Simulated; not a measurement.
## Electronic structure of CH₅GaSi₂ in real space

```xyz
9

C    -1.6735   -1.2167    0.9145
Ga   -0.8548    0.3401    2.0546
Si   -0.0802   -1.4007   -0.0305
Si    1.4759   -0.5132    1.4047
H    -2.5794   -1.0212    0.3213
H    -1.8917   -1.9781    1.6825
H    -0.1302   -0.3418   -1.1107
H     1.8976   -1.3413    2.5809
H     2.6900    0.1263    0.8094
```

Geometry: r2SCAN-D4/def2-SVP.

All numbers below come from an electronic-structure code, isolated molecule in a Gaussian basis; Kohn-Sham density functional theory, functional PBE0.

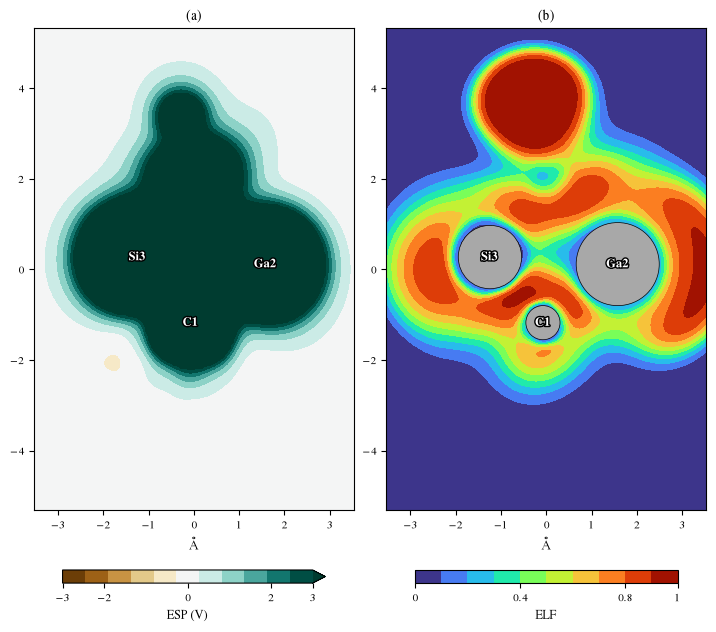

Figure 1. (a) electrostatic potential; (b) ELF on the plane of atoms C1, Si3 and Ga2. Grey discs cover the atomic cores in the ELF map.

Q: Interpret the plot.

A:
- The section cuts through C, Ga and Si sites.
- C–Si (1.86 Å): the ELF peaks at about 0.95 between the atoms; localised, covalent bonding.
- C–Ga (2.10 Å): the ELF peaks at about 0.85 in the valence shell of C, 0.7 Å from its nucleus, and is about 0.50 at the midpoint.
- Ga–Si (2.82 Å): the ELF is about 0.35 at the midpoint.
- The potential has no marked negative region in this plane.

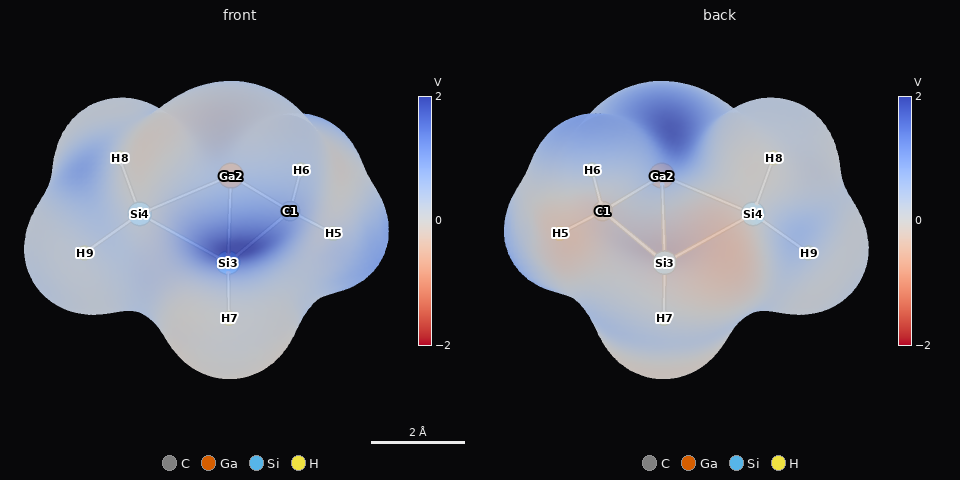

Figure 2. The electrostatic potential painted on the density surface at 0.002 e/bohr³, seen from the front and from behind; red is negative and blue positive.

Q: Where is the surface potential most negative and most positive?

A: The most negative region (about −0.4 V) lies over H8, the most positive (about +1.9 V) over Ga2.

Q: What dipole moment does the calculation give?

A: Its dipole moment is 0.70 D.

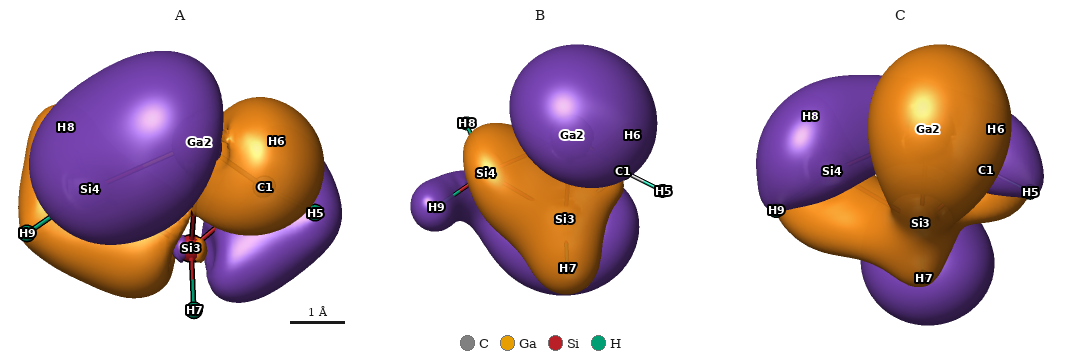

Figure 3. Three frontier orbitals at ±0.06 Å⁻³ᐟ² (orange and purple are the two phases), in no order.

Q: Order the three orbitals by energy and name them.

A: A is the HOMO−1 (−6.86 eV). By Hirshfeld shares it lies mainly on Ga2 (about 30 %), Si4 (about 25 %), C1 (about 25 %) and Si3 (about 10 %). B is the HOMO (−5.89 eV). By Hirshfeld shares it lies mainly on Ga2 (about 40 %), Si3 (about 40 %) and Si4 (about 10 %). C is the LUMO (−2.47 eV). It lies mainly on Ga2 (about 30 %), Si3 (about 30 %), Si4 (about 20 %) and C1 (about 10 %).

Q: What is the HOMO–LUMO gap?

A: 3.42 eV between the orbital energies.

The run behind this (9 atoms in its input) took 7.2 s (wall time) on 2 threads of Intel Xeon Platinum 8488C (Sapphire Rapids). Command: `dft run input.yaml --threads 2 --pin off --max-ram 4350MiB --events-out events.jsonl --progress --plain --runs-dir runs`. The host was shared, so the time is rough. The program was a development build.
